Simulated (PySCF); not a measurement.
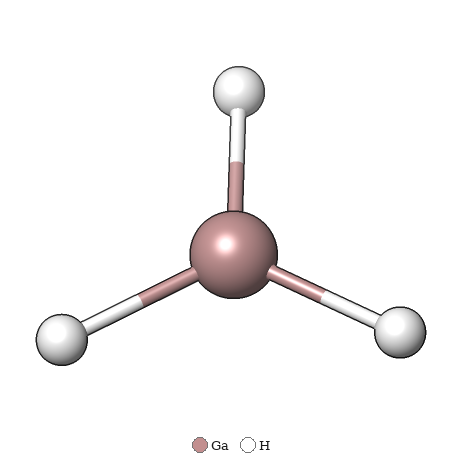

A ball-and-stick model of a molecule. Every bond is drawn as one stick, whatever its order.

Computed geometry: PBE0-D4/def2-TZVP optimisation. No frequency run is at hand to confirm it as a minimum.

**Which formula does it have?**

GaH₃, 4 atoms: 1 gallium and 3 hydrogen.

**Give the symmetry (Schoenflies symbol).**

D3h.

**How many bonds of each kind are drawn?**

3 Ga–H. Sticks follow a distance rule.

**How many atoms are distinct by symmetry?**

2: 1 Ga, 3 H.

Run time: the PBE0-D4/def2-TZVP relaxation behind this (4 atoms in its input) took 6.8 s on 4 threads of Arm Neoverse V1. The host was shared with other jobs, which can slow a run.
